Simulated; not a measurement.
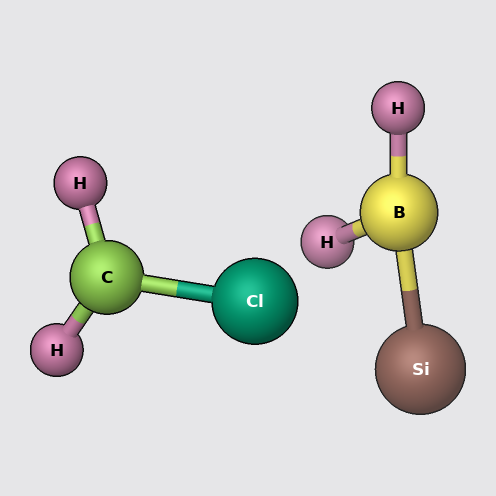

Rendered structure (ball-and-stick style). Every bond is drawn as one stick, whatever its order.

The computed structure is the end point of a PBE-D4/def2-SVP optimisation. No frequency run is at hand to confirm it as a minimum.

Count the atoms of each element.

Answer. CH₄BClSi, 8 atoms: 1 carbon, 4 hydrogen, 1 boron, 1 chlorine and 1 silicon. Judged by distances it falls into 2 fragments: BH2Si, CH2Cl.

How many bonds of each kind are drawn?

Answer. 2 B–H, 2 C–H, 1 B–Si, 1 C–Cl. Sticks follow a distance rule.

Give the symmetry (Schoenflies symbol).

Answer. C1.

How many sets of symmetry-equivalent atoms are there?

Answer. 8: 1 B, 1 Si, 1 C, 1 Cl, 1 H, 1 H, 1 H, 1 H.

Cost: the run behind this (8 atoms in its input) took 60 s of wall time on 2 threads of Arm Neoverse V2. The host was shared, and the program was a development build.
